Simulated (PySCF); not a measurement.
Geometry relaxation of C10H8N2O5W (part 2 of 2)

C10H8N2O5W (W(IMe)(CO)5); PBE0-D3(BJ)/def2-SVP geometry optimisation, gas phase (PySCF 2.14.0). It belongs to a series of runs on one base structure; here: one ligand: CO to IMe.

Trajectory as extended XYZ, continued
```
26
Properties=species:S:1:pos:R:3:forces:R:3 step=8 energy=-25500.49831
W    -0.0403   -0.0417   -1.6448    0.0029  -0.0078  -0.0372
C     0.0111    0.0244    0.6211   -0.0422  -0.0303   0.0737
N    -0.7865    0.7312    1.4710   -0.0317   0.1277  -0.0782
C    -1.8319    1.6447    1.0660   -0.0071  -0.0049   0.0012
C    -0.4648    0.5039    2.7920    0.0432  -0.0412  -0.1187
C     0.5662   -0.3750    2.7830    0.0425  -0.0979   0.0771
N     0.8379   -0.6578    1.4620    0.0061   0.0305   0.0271
C     1.8807   -1.5719    1.0524    0.0120   0.0033   0.0042
H    -2.6220    1.1181    0.5162   -0.0043  -0.0049   0.0028
H    -2.2663    2.0999    1.9647   -0.0086  -0.0012  -0.0105
H    -1.4258    2.4394    0.4279   -0.0027   0.0015  -0.0045
H    -0.9911    0.9781    3.6155    0.0090   0.0035  -0.0129
H     1.1202   -0.8260    3.6012    0.0086   0.0006   0.0037
H     2.6187   -1.0623    0.4210    0.0048   0.0026  -0.0019
H     2.3855   -1.9529    1.9485   -0.0018  -0.0047   0.0013
H     1.4614   -2.4183    0.4937    0.0001   0.0050   0.0116
C    -0.0984   -0.1190   -3.6692   -0.0074   0.0033   0.0125
O    -0.1369   -0.1649   -4.8184    0.0082   0.0008   0.0105
C     2.0062    0.0916   -1.7863   -0.0023  -0.0026   0.0049
O     3.1447    0.1681   -1.9209    0.0064   0.0000   0.0057
C    -2.0910   -0.1716   -1.6683   -0.0122  -0.0012  -0.0056
O    -3.2350   -0.2471   -1.7428   -0.0054   0.0047   0.0171
C    -0.1382    2.0070   -1.7831   -0.0263   0.0105  -0.0023
O    -0.1964    3.1472   -1.9116    0.0018  -0.0013   0.0164
C     0.0519   -2.0963   -1.6375    0.0005   0.0286  -0.0096
O     0.0988   -3.2431   -1.6834    0.0060  -0.0243   0.0117
26
Properties=species:S:1:pos:R:3:forces:R:3 step=9 energy=-25500.49842
W    -0.0415   -0.0446   -1.6493   -0.0064   0.0073  -0.0263
C     0.0186    0.0227    0.6177   -0.0057  -0.0737  -0.0229
N    -0.7788    0.7402    1.4571    0.0919  -0.0047   0.0820
C    -1.8321    1.6455    1.0532    0.0000  -0.0076  -0.0101
C    -0.4547    0.5148    2.7774   -0.0557   0.0401   0.0954
C     0.5719   -0.3700    2.7854   -0.0855   0.0378  -0.0900
N     0.8416   -0.6583    1.4651    0.0390  -0.0061  -0.0484
C     1.8796   -1.5815    1.0636    0.0105   0.0067  -0.0211
H    -2.6231    1.1107    0.5124    0.0084  -0.0043   0.0014
H    -2.2656    2.1017    1.9517    0.0079   0.0003  -0.0056
H    -1.4355    2.4396    0.4083   -0.0100  -0.0059   0.0119
H    -0.9803    0.9972    3.5963    0.0019   0.0097   0.0071
H     1.1239   -0.8150    3.6085   -0.0054   0.0055  -0.0088
H     2.6237   -1.0808    0.4319    0.0012   0.0022  -0.0105
H     2.3782   -1.9610    1.9639    0.0020   0.0010  -0.0019
H     1.4566   -2.4292    0.5101   -0.0035   0.0032  -0.0044
C    -0.1061   -0.1137   -3.6737   -0.0126   0.0136   0.0085
O    -0.1441   -0.1561   -4.8231    0.0038   0.0017   0.0098
C     2.0034    0.0996   -1.8018    0.0202  -0.0213   0.0341
O     3.1414    0.1786   -1.9386   -0.0074   0.0059   0.0021
C    -2.0920   -0.1835   -1.6544   -0.0111  -0.0086  -0.0055
O    -3.2371   -0.2606   -1.7116    0.0031   0.0017   0.0065
C    -0.1538    2.0051   -1.7608   -0.0058  -0.0092  -0.0334
O    -0.2208    3.1470   -1.8678    0.0022   0.0075   0.0095
C     0.0638   -2.0980   -1.6529    0.0195   0.0039   0.0169
O     0.1214   -3.2445   -1.6990   -0.0025  -0.0067   0.0036
26
Properties=species:S:1:pos:R:3:forces:R:3 step=10 energy=-25500.49965
W    -0.0435   -0.0421   -1.6473   -0.0118   0.0018  -0.0241
C     0.0174    0.0230    0.6184   -0.0146  -0.0399  -0.0113
N    -0.7774    0.7391    1.4615    0.0359   0.0406   0.0064
C    -1.8298    1.6437    1.0540   -0.0094  -0.0096   0.0086
C    -0.4539    0.5129    2.7817   -0.0167  -0.0017   0.0169
C     0.5717   -0.3730    2.7825   -0.0223   0.0018  -0.0189
N     0.8421   -0.6592    1.4618    0.0122   0.0070  -0.0055
C     1.8802   -1.5805    1.0559    0.0077   0.0027  -0.0031
H    -2.6191    1.1073    0.5123    0.0053  -0.0006   0.0026
H    -2.2656    2.1014    1.9506    0.0022   0.0030   0.0024
H    -1.4328    2.4371    0.4087   -0.0017  -0.0045   0.0062
H    -0.9778    0.9941    3.6025    0.0034   0.0060   0.0019
H     1.1249   -0.8202    3.6034   -0.0007   0.0025  -0.0021
H     2.6228   -1.0777    0.4240   -0.0013   0.0017  -0.0025
H     2.3807   -1.9625    1.9540    0.0016   0.0013  -0.0007
H     1.4560   -2.4265    0.5007    0.0026   0.0023   0.0021
C    -0.1060   -0.1129   -3.6710    0.0011  -0.0080   0.0023
O    -0.1426   -0.1561   -4.8203    0.0010   0.0043  -0.0021
C     2.0026    0.1002   -1.7896   -0.0009  -0.0038   0.0100
O     3.1413    0.1790   -1.9203    0.0005   0.0025   0.0044
C    -2.0947   -0.1807   -1.6574   -0.0007  -0.0071  -0.0007
O    -3.2397   -0.2574   -1.7168    0.0044   0.0005   0.0061
C    -0.1587    2.0067   -1.7743   -0.0002  -0.0071   0.0024
O    -0.2268    3.1479   -1.8887   -0.0008   0.0029   0.0012
C     0.0643   -2.0955   -1.6387    0.0045   0.0141  -0.0059
O     0.1231   -3.2422   -1.6776   -0.0013  -0.0127   0.0034
26
Properties=species:S:1:pos:R:3:forces:R:3 step=11 energy=-25500.49998
W    -0.0473   -0.0471   -1.6501   -0.0009   0.0092  -0.0085
C     0.0147    0.0223    0.6165   -0.0033   0.0079   0.0032
N    -0.7748    0.7429    1.4617   -0.0008   0.0267  -0.0074
C    -1.8295    1.6468    1.0589   -0.0045  -0.0123  -0.0062
C    -0.4509    0.5165    2.7818    0.0052  -0.0181  -0.0185
C     0.5723   -0.3719    2.7793    0.0267   0.0002   0.0182
N     0.8427   -0.6572    1.4586   -0.0161  -0.0089   0.0083
C     1.8832   -1.5757    1.0522    0.0012  -0.0019   0.0015
H    -2.6204    1.1093    0.5211   -0.0034  -0.0002  -0.0036
H    -2.2609    2.1049    1.9573    0.0009  -0.0004  -0.0012
H    -1.4358    2.4401    0.4117   -0.0012   0.0002  -0.0002
H    -0.9710    1.0002    3.6036    0.0025   0.0009  -0.0024
H     1.1273   -0.8186    3.5992    0.0017  -0.0001   0.0009
H     2.6238   -1.0711    0.4195   -0.0031   0.0019   0.0002
H     2.3856   -1.9558    1.9501    0.0007   0.0016  -0.0002
H     1.4611   -2.4233    0.4980    0.0011  -0.0014  -0.0023
C    -0.1068   -0.1178   -3.6738    0.0011  -0.0036   0.0030
O    -0.1410   -0.1600   -4.8232    0.0004   0.0032  -0.0025
C     1.9988    0.1007   -1.7864   -0.0062  -0.0072   0.0031
O     3.1380    0.1825   -1.9118    0.0024   0.0040   0.0026
C    -2.0981   -0.1904   -1.6595   -0.0104   0.0012   0.0051
O    -3.2431   -0.2688   -1.7162    0.0085  -0.0008   0.0058
C    -0.1647    2.0016   -1.7731   -0.0084  -0.0013  -0.0030
O    -0.2339    3.1431   -1.8835    0.0015   0.0003   0.0004
C     0.0641   -2.1002   -1.6423    0.0054   0.0023   0.0032
O     0.1250   -3.2469   -1.6800   -0.0011  -0.0034   0.0005
26
Properties=species:S:1:pos:R:3:forces:R:3 step=12 energy=-25500.49982
W    -0.0509   -0.0481   -1.6513   -0.0012   0.0013  -0.0005
C     0.0157    0.0222    0.6149    0.0052   0.0101   0.0041
N    -0.7703    0.7461    1.4605   -0.0103   0.0007  -0.0075
C    -1.8308    1.6431    1.0576   -0.0039  -0.0051   0.0044
C    -0.4431    0.5218    2.7801    0.0047  -0.0039  -0.0085
C     0.5798   -0.3669    2.7773    0.0153   0.0055   0.0066
N     0.8454   -0.6562    1.4564   -0.0085  -0.0073   0.0045
C     1.8843   -1.5763    1.0494    0.0011   0.0011   0.0023
H    -2.6210    1.0994    0.5246   -0.0001   0.0018   0.0006
H    -2.2613    2.1026    1.9558   -0.0001  -0.0004  -0.0009
H    -1.4436    2.4359    0.4063    0.0004   0.0017  -0.0021
H    -0.9601    1.0085    3.6021    0.0014   0.0005  -0.0012
H     1.1379   -0.8108    3.5966   -0.0001  -0.0021   0.0009
H     2.6231   -1.0733    0.4134   -0.0004  -0.0005   0.0004
H     2.3891   -1.9542    1.9469    0.0012   0.0020  -0.0004
H     1.4606   -2.4253    0.4987    0.0002  -0.0007  -0.0014
C    -0.1109   -0.1181   -3.6750    0.0030  -0.0051  -0.0008
O    -0.1440   -0.1589   -4.8245   -0.0015   0.0019  -0.0012
C     1.9951    0.1041   -1.7844   -0.0086  -0.0007  -0.0040
O     3.1345    0.1883   -1.9053    0.0037   0.0030   0.0020
C    -2.1016   -0.1961   -1.6539   -0.0030   0.0025   0.0017
O    -3.2467   -0.2758   -1.7036    0.0040  -0.0034   0.0033
C    -0.1750    2.0001   -1.7753   -0.0024  -0.0022   0.0047
O    -0.2475    3.1417   -1.8838    0.0002  -0.0004  -0.0049
C     0.0674   -2.1007   -1.6399    0.0014  -0.0020  -0.0001
O     0.1324   -3.2474   -1.6736   -0.0019   0.0014  -0.0021
26
Properties=species:S:1:pos:R:3:forces:R:3 step=13 energy=-25500.49964
W    -0.0533   -0.0496   -1.6517    0.0022  -0.0001   0.0030
C     0.0164    0.0225    0.6144   -0.0008   0.0010   0.0014
N    -0.7687    0.7471    1.4602   -0.0013  -0.0062  -0.0012
C    -1.8323    1.6409    1.0586    0.0001   0.0005   0.0021
C    -0.4378    0.5255    2.7793    0.0008   0.0015   0.0006
C     0.5859   -0.3624    2.7763    0.0038   0.0047  -0.0001
N     0.8477   -0.6547    1.4554   -0.0005  -0.0006  -0.0005
C     1.8858   -1.5757    1.0478    0.0001   0.0016   0.0007
H    -2.6228    1.0947    0.5287    0.0003  -0.0005   0.0006
H    -2.2613    2.1012    1.9570   -0.0005  -0.0001   0.0008
H    -1.4486    2.4334    0.4047    0.0004   0.0011  -0.0020
H    -0.9531    1.0137    3.6015    0.0008   0.0006   0.0002
H     1.1459   -0.8044    3.5953   -0.0003  -0.0011   0.0001
H     2.6229   -1.0740    0.4090    0.0010  -0.0005   0.0001
H     2.3928   -1.9514    1.9450    0.0015   0.0014  -0.0003
H     1.4608   -2.4259    0.5000   -0.0001   0.0006  -0.0004
C    -0.1144   -0.1196   -3.6755    0.0015  -0.0028  -0.0024
O    -0.1477   -0.1595   -4.8251   -0.0013   0.0003   0.0016
C     1.9922    0.1068   -1.7846   -0.0024  -0.0017  -0.0054
O     3.1315    0.1940   -1.9039    0.0007   0.0025   0.0013
C    -2.1036   -0.2009   -1.6502   -0.0009   0.0023   0.0011
O    -3.2487   -0.2829   -1.6961   -0.0008  -0.0030   0.0023
C    -0.1795    1.9983   -1.7764   -0.0045   0.0012   0.0031
O    -0.2528    3.1397   -1.8856    0.0000  -0.0013  -0.0043
C     0.0676   -2.1021   -1.6403    0.0013  -0.0045  -0.0004
O     0.1336   -3.2487   -1.6741   -0.0011   0.0031  -0.0021
26
Properties=species:S:1:pos:R:3:forces:R:3 step=14 energy=-25500.49975
W    -0.0521   -0.0489   -1.6514    0.0011   0.0007   0.0005
C     0.0162    0.0224    0.6147    0.0022   0.0034   0.0015
N    -0.7696    0.7465    1.4602   -0.0019  -0.0045  -0.0013
C    -1.8316    1.6420    1.0581   -0.0009  -0.0016   0.0020
C    -0.4405    0.5235    2.7796    0.0007   0.0005   0.0002
C     0.5830   -0.3646    2.7770    0.0062   0.0070  -0.0003
N     0.8467   -0.6554    1.4561   -0.0037  -0.0041  -0.0002
C     1.8852   -1.5759    1.0488    0.0001   0.0009   0.0006
H    -2.6221    1.0974    0.5266    0.0001  -0.0001   0.0005
H    -2.2613    2.1019    1.9564   -0.0003   0.0000   0.0005
H    -1.4460    2.4347    0.4056    0.0002   0.0008  -0.0015
H    -0.9568    1.0109    3.6016    0.0010   0.0009   0.0001
H     1.1421   -0.8075    3.5962   -0.0006  -0.0012   0.0000
H     2.6232   -1.0735    0.4114    0.0005  -0.0003   0.0000
H     2.3912   -1.9526    1.9461    0.0014   0.0015  -0.0003
H     1.4609   -2.4255    0.4995    0.0003   0.0006  -0.0004
C    -0.1128   -0.1190   -3.6752    0.0013  -0.0030  -0.0007
O    -0.1461   -0.1591   -4.8248   -0.0011   0.0007   0.0000
C     1.9935    0.1055   -1.7847   -0.0027  -0.0015  -0.0038
O     3.1329    0.1915   -1.9049    0.0007   0.0026   0.0015
C    -2.1025   -0.1986   -1.6516   -0.0012   0.0018   0.0013
O    -3.2477   -0.2797   -1.6991    0.0000  -0.0029   0.0027
C    -0.1770    1.9991   -1.7759   -0.0037  -0.0007   0.0027
O    -0.2496    3.1405   -1.8852   -0.0001   0.0000  -0.0039
C     0.0672   -2.1015   -1.6404    0.0015  -0.0043  -0.0003
O     0.1323   -3.2482   -1.6747   -0.0011   0.0030  -0.0016
```

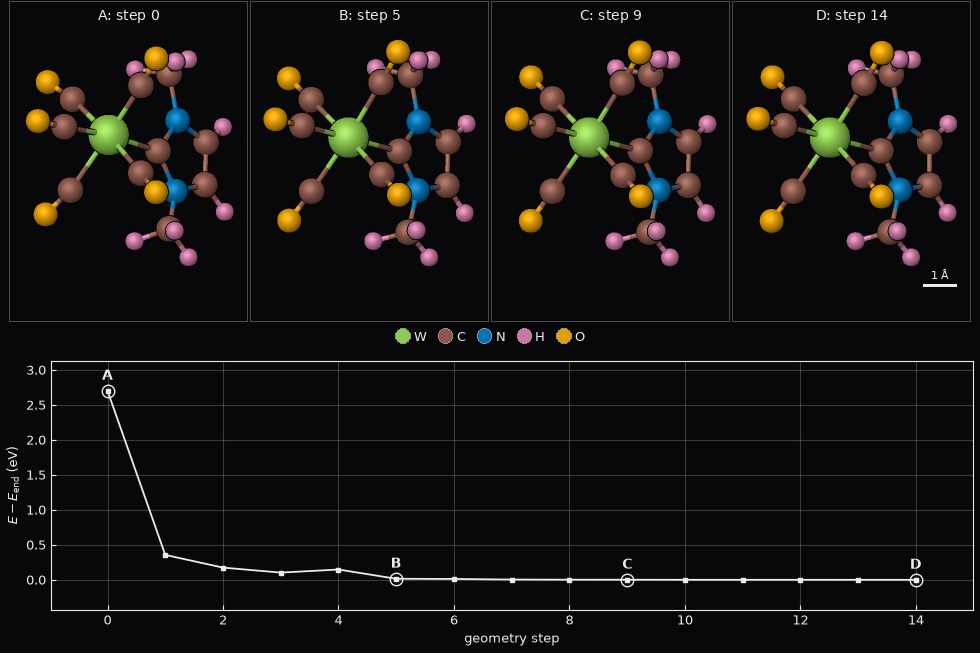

Fig. 1: Frames of the relaxation (ball-and-stick view, seen at an oblique angle) above the curves, on which the letters mark them (steps are counted from 0).

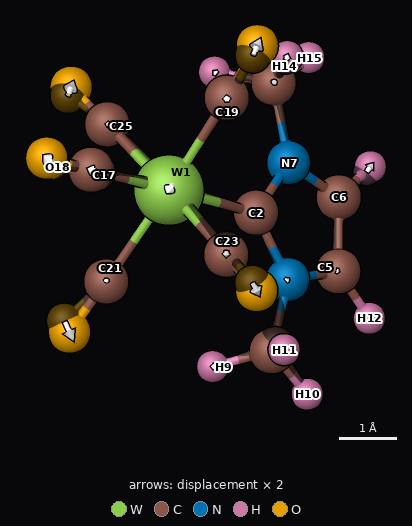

Fig. 2: Start (faint) and end (solid) with the displacements as white arrows, magnified 2 times (ball-and-stick view, seen at an oblique angle). The two geometries are laid on each other by the best rigid fit. The largest move after the best rigid fit is that of O22, 0.22 Å. By element the largest moves are O 0.22 Å, W 0.13 Å, C 0.12 Å, H 0.12 Å, N 0.06 Å. Distances before and after: W1–C19 1.935 → 2.056 Å, N3–C4 1.331 → 1.446 Å, W1–C25 1.955 → 2.056 Å, C8–H14 1.003 → 1.097 Å. Among the angles that change: H9–C4–H10 98.4° → 108.8°, N3–C4–H11 121.0° → 110.8°, W1–C25–O26 169.6° → 178.0°. The energy falls by 2.702 eV in 14 geometry steps. Largest force component: 12 eV/Å at the start, 0.007 eV/Å at the end. (Atoms are counted from 1 in the order of the input.)

Key numbers

| quantity | value |
| --- | --- |
| outcome | converged |
| total energy | −937.126089 hartree |
| dipole moment | 7.94 D |
| hardware | 2 CPU threads, shared host |
| wall time | 9.2 min (CPU time 21 min) |
| peak memory | 3.1 GiB |

Hardware used: 2 threads of Intel Xeon 6975P-C. The machine was shared with other jobs.
